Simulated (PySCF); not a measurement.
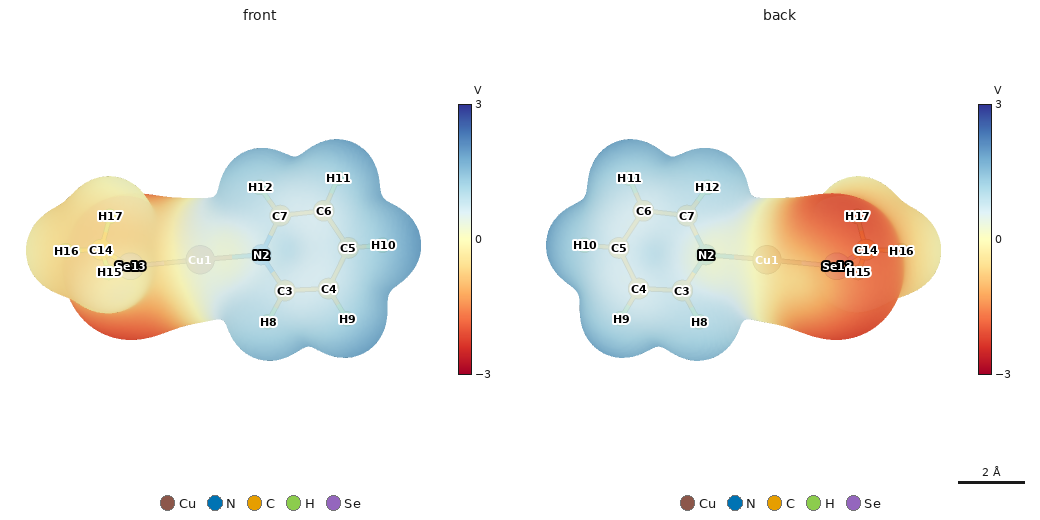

C6H8CuNSe (Cu(py)(SeMe)). The molecular electrostatic potential painted on the density surface at 0.002 e/bohr³, seen from the front and from behind; red is negative and blue positive.

Geometry: PBE0-D3(BJ)/def2-SVP.

These are results of CAM-B3LYP/def2-SVPD, SCF density, gas phase (PySCF), not measurements.

```xyz
17

Cu    0.0853   -0.4467   -1.5222
N     0.1537   -0.4849    0.4156
C    -0.8271   -1.0706    1.1179
C    -0.8249   -1.1167    2.5066
C     0.2339   -0.5300    3.1953
C     1.2519    0.0789    2.4659
C     1.1740    0.0779    1.0783
H    -1.6382   -1.5165    0.5372
H    -1.6451   -1.6065    3.0343
H     0.2652   -0.5480    4.2872
H     2.1025    0.5508    2.9606
H     1.9530    0.5402    0.4670
Se    0.0309   -0.4865   -3.7696
C    -0.5086    1.3736   -4.1127
H    -1.5007    1.5885   -3.6931
H    -0.5551    1.5092   -5.2027
H     0.2209    2.0867   -3.7053
```

Question: Which sites attract a positive test charge, and which a negative one?

Answer: A positive charge is drawn to the negative regions and a negative charge to the positive ones. The most negative region (about −2.1 V) lies over Se13, the most positive (about +1.8 V) over H10.

The TDDFT CAM-B3LYP/def2-SVPD run behind this (17 atoms in its input) took 72 s of wall time on 2 threads of AMD EPYC 9R45, with a peak memory of 1.9 GiB. The host was shared with other jobs, which can slow a run.
